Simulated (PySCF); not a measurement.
# trimethylsilane (C3H10Si): NMR shifts at several levels of theory, part 2 of 2

PySCF 2.14.0. Atoms count from 0.

## 8. Shielding tensors: CAM-B3LYP/pcSseg-2

The job: settings as JSON, then the geometry in Å.

```
{"job": {"kind": "nmr", "xc": "CAM-B3LYP", "basis": "pcSseg-2", "pop": false}, "charge": 0, "multiplicity": 1}
C     -0.332812     1.679341    -0.505968
Si    -0.081272     0.093360     0.475861
C     -1.301058    -1.221871    -0.094221
C      1.685675    -0.523332     0.272723
H     -1.355248     2.068891    -0.381198
H     -0.166661     1.503919    -1.581130
H      0.368952     2.463194    -0.180268
H     -0.328256     0.381441     1.928504
H     -1.178818    -2.155432     0.476908
H     -1.153852    -1.456204    -1.160856
H     -2.340255    -0.880923     0.035479
H      1.903530    -0.743637    -0.784804
H      2.412767     0.228492     0.617388
H      1.854319    -1.445296     0.851154
```

Method: GIAO CAM-B3LYP/pcSseg-2 NMR shielding, non-relativistic, gas phase.

What it wrote:

```text
coarse grid: 11088 points
cycle   1  E = -409.8062586060  dE = -4.335e-02  |g| = 4.161e-01  |ddm| = 2.320e+00
cycle   2  E = -409.8185610169  dE = -1.230e-02  |g| = 3.533e-01  |ddm| = 4.479e-01
cycle   3  E = -409.8486350772  dE = -3.007e-02  |g| = 1.967e-02  |ddm| = 2.040e-01
cycle   4  E = -409.8487581784  dE = -1.231e-04  |g| = 6.619e-03  |ddm| = 2.894e-02
cycle   5  E = -409.8487670028  dE = -8.824e-06  |g| = 7.178e-04  |ddm| = 5.455e-03
final grid: 99272 points
cycle   6  E = -409.8575214003  dE = -5.331e-05  |g| = 3.853e-03  |ddm| = 2.279e-02
cycle   7  E = -409.8575221750  dE = -7.748e-07  |g| = 3.269e-03  |ddm| = 4.136e-03
cycle   8  E = -409.8575247582  dE = -2.583e-06  |g| = 1.976e-04  |ddm| = 1.950e-03
cycle   9  E = -409.8575247663  dE = -8.127e-09  |g| = 7.374e-05  |ddm| = 2.288e-04
cycle  10  E = -409.8575247671  dE = -7.180e-10  |g| = 7.321e-06  |ddm| = 5.941e-05
converged SCF energy = -409.8575247671

GIAO shielding tensors (ppm)
atom      isotropic    diamagn.    paramagn.     s11        s22        s33       span
  0 C      184.549     244.172     -59.623    180.885    184.065    188.699      7.813
  1 Si     346.122     877.231    -531.109    315.321    361.448    361.597     46.276
  2 C      184.558     244.160     -59.602    180.927    184.059    188.688      7.761
  3 C      184.566     244.158     -59.592    180.857    184.140    188.701      7.844
  4 H       31.192      30.389       0.803     27.039     28.603     37.934     10.895
  5 H       31.390      31.216       0.174     27.889     29.228     37.053      9.165
  6 H       31.198      30.402       0.796     27.032     28.639     37.922     10.890
  7 H       27.078      29.627      -2.549     24.802     24.815     31.618      6.816
  8 H       31.195      30.388       0.807     27.035     28.614     37.936     10.901
  9 H       31.390      31.208       0.181     27.885     29.226     37.058      9.173
 10 H       31.195      30.392       0.802     27.039     28.627     37.919     10.880
 11 H       31.387      31.208       0.179     27.880     29.227     37.054      9.173
 12 H       31.195      30.392       0.803     27.038     28.616     37.932     10.894
 13 H       31.193      30.386       0.807     27.031     28.621     37.927     10.897
```

Wall time 81 s (1 thread of Arm Neoverse N1, shared host); peak memory 1.4 GiB.

In short: δ C0 -2.0, Si1 -17.2, H7 4.26, H4 0.08 ppm (means over like atoms).

## 9. NMR shieldings: wB97X-D/pcSseg-2

The job, as its differences from that of step 8:

```diff
@@ -1,2 +1,2 @@
-{"job": {"kind": "nmr", "xc": "CAM-B3LYP", "basis": "pcSseg-2", "pop": false}, "charge": 0, "multiplicity": 1}
+{"job": {"kind": "nmr", "xc": "wB97X-D", "basis": "pcSseg-2", "pop": false}, "charge": 0, "multiplicity": 1}
 C     -0.332812     1.679341    -0.505968
```

Level: GIAO wB97X-D/pcSseg-2 NMR shielding, non-relativistic, gas phase.

What it wrote:

```text
coarse grid: 11088 points
cycle   1  E = -409.8466544688  dE = -3.072e-02  |g| = 3.534e-01  |ddm| = 2.334e+00
cycle   2  E = -409.8629107746  dE = -1.626e-02  |g| = 2.511e-01  |ddm| = 3.426e-01
cycle   3  E = -409.8778177585  dE = -1.491e-02  |g| = 1.930e-02  |ddm| = 1.397e-01
cycle   4  E = -409.8779568648  dE = -1.391e-04  |g| = 4.243e-03  |ddm| = 3.146e-02
cycle   5  E = -409.8779612109  dE = -4.346e-06  |g| = 9.549e-04  |ddm| = 5.203e-03
final grid: 99272 points
cycle   6  E = -409.8874350539  dE = -2.114e-04  |g| = 6.670e-03  |ddm| = 4.217e-02
cycle   7  E = -409.8874400940  dE = -5.040e-06  |g| = 5.039e-03  |ddm| = 8.212e-03
cycle   8  E = -409.8874458111  dE = -5.717e-06  |g| = 2.850e-04  |ddm| = 2.643e-03
cycle   9  E = -409.8874458463  dE = -3.515e-08  |g| = 7.905e-05  |ddm| = 5.699e-04
cycle  10  E = -409.8874458481  dE = -1.823e-09  |g| = 1.892e-05  |ddm| = 1.090e-04
cycle  11  E = -409.8874458483  dE = -1.885e-10  |g| = 4.945e-06  |ddm| = 4.806e-05
converged SCF energy = -409.8874458483

GIAO shielding tensors (ppm)
atom      isotropic    diamagn.    paramagn.     s11        s22        s33       span
  0 C      186.502     246.626     -60.124    183.153    186.461    189.892      6.739
  1 Si     357.776     878.652    -520.876    327.215    372.983    373.130     45.916
  2 C      186.511     246.611     -60.101    183.190    186.460    189.882      6.692
  3 C      186.516     246.602     -60.086    183.124    186.536    189.887      6.763
  4 H       31.221      30.398       0.823     26.990     28.593     38.079     11.088
  5 H       31.404      31.481      -0.077     27.804     29.209     37.198      9.395
  6 H       31.227      30.414       0.813     26.984     28.629     38.068     11.083
  7 H       27.063      30.119      -3.056     24.763     24.777     31.651      6.888
  8 H       31.224      30.398       0.827     26.987     28.604     38.081     11.094
  9 H       31.403      31.471      -0.067     27.800     29.207     37.203      9.403
 10 H       31.224      30.402       0.822     26.990     28.617     38.064     11.075
 11 H       31.400      31.470      -0.070     27.794     29.208     37.198      9.403
 12 H       31.224      30.403       0.821     26.988     28.607     38.077     11.089
 13 H       31.222      30.397       0.825     26.983     28.611     38.072     11.089
```

Run time: 83 s. Hardware: 1 thread of Arm Neoverse N1, shared host; peak memory 1.3 GiB.

Key values: δ C0 -2.1, Si1 -17.1, H7 4.29, H4 0.07 ppm (means over like atoms).

## 10. NMR shieldings: LC-wPBE/pcSseg-2

The job, as its differences from that of step 9:

```diff
@@ -1,2 +1,2 @@
-{"job": {"kind": "nmr", "xc": "wB97X-D", "basis": "pcSseg-2", "pop": false}, "charge": 0, "multiplicity": 1}
+{"job": {"kind": "nmr", "xc": "LC-wPBE", "basis": "pcSseg-2", "pop": false}, "charge": 0, "multiplicity": 1}
 C     -0.332812     1.679341    -0.505968
```

Level: GIAO LC-wPBE/pcSseg-2 NMR shielding, non-relativistic, gas phase.

What it wrote:

```text
coarse grid: 11088 points
cycle   1  E = -409.7361667821  dE =  1.361e-02  |g| = 3.020e-01  |ddm| = 2.308e+00
cycle   2  E = -409.7541049088  dE = -1.794e-02  |g| = 1.658e-01  |ddm| = 2.907e-01
cycle   3  E = -409.7601287331  dE = -6.024e-03  |g| = 2.806e-02  |ddm| = 9.932e-02
cycle   4  E = -409.7603994074  dE = -2.707e-04  |g| = 4.053e-03  |ddm| = 3.970e-02
cycle   5  E = -409.7604033516  dE = -3.944e-06  |g| = 1.076e-03  |ddm| = 5.169e-03
final grid: 99272 points
cycle   6  E = -409.7687747319  dE = -1.144e-04  |g| = 6.092e-03  |ddm| = 3.433e-02
cycle   7  E = -409.7687785975  dE = -3.866e-06  |g| = 3.858e-03  |ddm| = 4.529e-03
cycle   8  E = -409.7687812693  dE = -2.672e-06  |g| = 2.568e-04  |ddm| = 1.991e-03
cycle   9  E = -409.7687812951  dE = -2.580e-08  |g| = 1.152e-04  |ddm| = 4.163e-04
cycle  10  E = -409.7687812982  dE = -3.122e-09  |g| = 1.936e-05  |ddm| = 1.072e-04
cycle  11  E = -409.7687812985  dE = -2.761e-10  |g| = 3.090e-06  |ddm| = 6.467e-05
converged SCF energy = -409.7687812985

GIAO shielding tensors (ppm)
atom      isotropic    diamagn.    paramagn.     s11        s22        s33       span
  0 C      190.524     245.680     -55.155    187.237    190.874    193.462      6.225
  1 Si     363.776     877.774    -513.998    333.230    378.977    379.123     45.893
  2 C      190.535     245.660     -55.126    187.279    190.876    193.449      6.170
  3 C      190.541     245.657     -55.115    187.218    190.951    193.454      6.236
  4 H       31.193      30.363       0.830     26.799     28.449     38.330     11.532
  5 H       31.357      31.248       0.109     27.582     29.066     37.424      9.842
  6 H       31.198      30.377       0.821     26.791     28.484     38.318     11.527
  7 H       27.097      29.885      -2.788     24.750     24.763     31.778      7.029
  8 H       31.195      30.363       0.832     26.794     28.459     38.332     11.538
  9 H       31.357      31.240       0.117     27.578     29.064     37.429      9.851
 10 H       31.195      30.367       0.828     26.798     28.472     38.315     11.518
 11 H       31.355      31.241       0.113     27.574     29.066     37.424      9.851
 12 H       31.196      30.367       0.828     26.797     28.462     38.329     11.532
 13 H       31.193      30.362       0.832     26.790     28.466     38.324     11.534
```

Run time: 96 s. Hardware: 1 thread of Arm Neoverse N1, shared host; peak memory 1.2 GiB.

Key values: δ C0 -2.2, Si1 -17.1, H7 4.22, H4 0.07 ppm (means over like atoms).

## 11. Nuclear shieldings: PBE0/STO-3G

The job, as its differences from that of step 10:

```diff
@@ -1,2 +1,2 @@
-{"job": {"kind": "nmr", "xc": "LC-wPBE", "basis": "pcSseg-2", "pop": false}, "charge": 0, "multiplicity": 1}
+{"job": {"kind": "nmr", "xc": "PBE0", "basis": "STO-3G", "pop": true}, "charge": 0, "multiplicity": 1}
 C     -0.332812     1.679341    -0.505968
```

Method: GIAO PBE0/STO-3G NMR shielding, non-relativistic, gas phase.

What it wrote:

```text
coarse grid: 11088 points
cycle   1  E = -404.8457692710  dE = -2.754e-01  |g| = 3.340e-01  |ddm| = 4.075e+00
cycle   2  E = -404.8555100662  dE = -9.741e-03  |g| = 2.848e-01  |ddm| = 8.226e-01
cycle   3  E = -404.8807167145  dE = -2.521e-02  |g| = 5.991e-03  |ddm| = 3.816e-01
cycle   4  E = -404.8807329906  dE = -1.628e-05  |g| = 1.249e-03  |ddm| = 1.554e-02
cycle   5  E = -404.8807338273  dE = -8.367e-07  |g| = 2.216e-04  |ddm| = 3.091e-03
final grid: 99272 points
cycle   6  E = -404.8556453702  dE = -4.841e-06  |g| = 4.177e-03  |ddm| = 1.296e-02
cycle   7  E = -404.8556467070  dE = -1.337e-06  |g| = 3.662e-03  |ddm| = 1.032e-02
cycle   8  E = -404.8556508713  dE = -4.164e-06  |g| = 2.521e-05  |ddm| = 4.831e-03
cycle   9  E = -404.8556508715  dE = -2.464e-10  |g| = 6.806e-06  |ddm| = 5.585e-05
converged SCF energy = -404.8556508715

GIAO shielding tensors (ppm)
atom      isotropic    diamagn.    paramagn.     s11        s22        s33       span
  0 C      235.591     246.811     -11.220    230.281    237.330    239.163      8.882
  1 Si     536.187     870.379    -334.191    503.544    552.469    552.548     49.004
  2 C      235.597     246.801     -11.204    230.288    237.348    239.155      8.866
  3 C      235.586     246.801     -11.215    230.290    237.281    239.188      8.899
  4 H       32.606      30.682       1.924     26.891     29.458     41.468     14.577
  5 H       32.638      31.649       0.989     27.288     29.944     40.681     13.393
  6 H       32.607      30.696       1.911     26.873     29.491     41.457     14.584
  7 H       30.748      32.538      -1.789     27.430     27.440     37.375      9.945
  8 H       32.608      30.681       1.927     26.891     29.468     41.467     14.576
  9 H       32.639      31.642       0.997     27.288     29.942     40.685     13.397
 10 H       32.604      30.685       1.919     26.875     29.480     41.458     14.583
 11 H       32.636      31.642       0.994     27.283     29.944     40.680     13.397
 12 H       32.607      30.685       1.922     26.888     29.470     41.463     14.574
 13 H       32.604      30.681       1.923     26.879     29.475     41.460     14.581
```

Wall time 4.5 s (1 thread of Arm Neoverse N1, shared host); peak memory 0.55 GiB.

Key values: δ C0 -0.9, Si1 -18.6, H7 1.86, H4 -0.01 ppm (means over like atoms).

## 12. NMR shieldings: PBE0/6-31G

The job, as its differences from that of step 11:

```diff
@@ -1,2 +1,2 @@
-{"job": {"kind": "nmr", "xc": "PBE0", "basis": "STO-3G", "pop": true}, "charge": 0, "multiplicity": 1}
+{"job": {"kind": "nmr", "xc": "PBE0", "basis": "6-31G", "pop": true}, "charge": 0, "multiplicity": 1}
 C     -0.332812     1.679341    -0.505968
```

With the program's defaults for keys left out, this is: GIAO PBE0/6-31G NMR shielding, non-relativistic, gas phase.

What it wrote:

```text
coarse grid: 11088 points
cycle   1  E = -409.4890397569  dE = -3.205e-02  |g| = 4.807e-01  |ddm| = 2.949e+00
cycle   2  E = -409.4768511442  dE =  1.219e-02  |g| = 5.161e-01  |ddm| = 8.682e-01
cycle   3  E = -409.5500000623  dE = -7.315e-02  |g| = 1.306e-02  |ddm| = 4.657e-01
cycle   4  E = -409.5500637032  dE = -6.364e-05  |g| = 3.409e-03  |ddm| = 3.076e-02
cycle   5  E = -409.5500687424  dE = -5.039e-06  |g| = 4.270e-04  |ddm| = 7.263e-03
final grid: 99272 points
cycle   6  E = -409.5061433836  dE = -5.425e-06  |g| = 6.795e-03  |ddm| = 1.318e-02
cycle   7  E = -409.5061401996  dE =  3.184e-06  |g| = 7.672e-03  |ddm| = 1.269e-02
cycle   8  E = -409.5061559321  dE = -1.573e-05  |g| = 8.782e-05  |ddm| = 6.565e-03
cycle   9  E = -409.5061559352  dE = -3.088e-09  |g| = 2.897e-05  |ddm| = 2.254e-04
cycle  10  E = -409.5061559355  dE = -3.160e-10  |g| = 5.392e-06  |ddm| = 5.869e-05
converged SCF energy = -409.5061559355

GIAO shielding tensors (ppm)
atom      isotropic    diamagn.    paramagn.     s11        s22        s33       span
  0 C      201.516     252.703     -51.187    198.183    201.638    204.727      6.544
  1 Si     457.170     880.876    -423.706    432.910    469.208    469.391     36.481
  2 C      201.527     252.697     -51.170    198.218    201.639    204.724      6.505
  3 C      201.529     252.694     -51.165    198.154    201.703    204.732      6.577
  4 H       32.480      30.389       2.092     27.486     29.662     40.293     12.807
  5 H       32.582      30.798       1.784     28.043     30.315     39.388     11.346
  6 H       32.485      30.394       2.091     27.474     29.695     40.284     12.809
  7 H       28.710      30.212      -1.502     25.903     25.915     34.311      8.408
  8 H       32.484      30.387       2.097     27.484     29.673     40.295     12.811
  9 H       32.582      30.794       1.788     28.041     30.314     39.393     11.352
 10 H       32.480      30.389       2.092     27.477     29.684     40.279     12.802
 11 H       32.579      30.793       1.787     28.035     30.314     39.389     11.353
 12 H       32.483      30.388       2.095     27.486     29.676     40.289     12.803
 13 H       32.480      30.383       2.097     27.476     29.680     40.285     12.810
```

Run time: 8.5 s. Hardware: 1 thread of Arm Neoverse N1, shared host; peak memory 0.55 GiB.

This run: δ C0 -2.0, Si1 -12.4, H7 3.90, H4 0.10 ppm (means over like atoms).

## 13. Side by side: NMR shifts

Shifts (ppm), means over like atoms, with basis size and wall time:

```
               run    C0    H7     H4    Si1  functions   time
     PBE0/pcSseg-2  -2.1  4.34   0.08  -16.5        291   66 s
 mPW1PW91/pcSseg-2  -2.0  4.31   0.08  -16.2        291   66 s
     WP04/pcSseg-2  -1.6  3.70   0.07  -15.6        291   66 s
    B97-2/pcSseg-2  -1.9  4.25   0.08  -15.9        291   63 s
BHandHLYP/pcSseg-2  -1.8  4.13   0.08  -15.9        291   60 s
CAM-B3LYP/pcSseg-2  -2.0  4.26   0.08  -17.2        291   81 s
  wB97X-D/pcSseg-2  -2.1  4.29   0.07  -17.1        291   83 s
  LC-wPBE/pcSseg-2  -2.2  4.22   0.07  -17.1        291   96 s
       PBE0/STO-3G  -0.9  1.86  -0.01  -18.6         34  4.5 s
        PBE0/6-31G  -2.0  3.90   0.10  -12.4         60  8.5 s
```

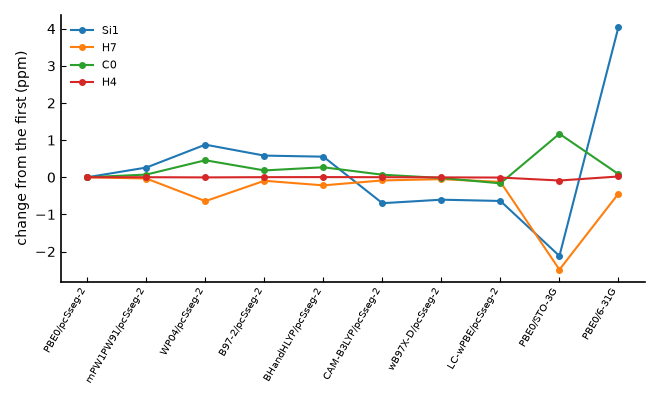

How the tabulated atoms move from run to run.

## 14. Summary of results

What follows sums up all 2 parts.

| quantity | value |
| --- | --- |
| point group | C3v |
| rotational constants (main isotopes) | 5.28, 5.27, 3.12 GHz |
| 13C shifts against TMS (PBE0/pcSseg-2, means over atoms taken as alike) | -2.1 ppm |
| 1H shifts against TMS (PBE0/pcSseg-2, means over atoms taken as alike) | 4.34, 0.08 ppm |
| 29Si shifts against TMS (PBE0/pcSseg-2) | -16.5 ppm |
| range of the shift of Si1 | -18.6 to -12.4 ppm |
| property runs in this session | 10, of which 0 failed and 1 gave unsound results |

In words: Single values in the summary come from the first run of each kind that ended normally (PBE0/pcSseg-2), which need not be the best level. The optimisation took 10 steps and gained 0.186 eV; among the close pairs (by a distance rule), C3–H12 changed most, from 1.041 to 1.101 Å. No frequency check was run at this level, so the end point may be a saddle. At PBE0/pcSseg-2: The largest span, 45 ppm, is at Si1, where the paramagnetic term is -521 ppm. Across the 10 runs the shift of Si1 moves most, between -18.6 (PBE0/STO-3G) and -12.4 ppm (PBE0/6-31G). A minimal basis is unusable for shieldings, so that end is no result.
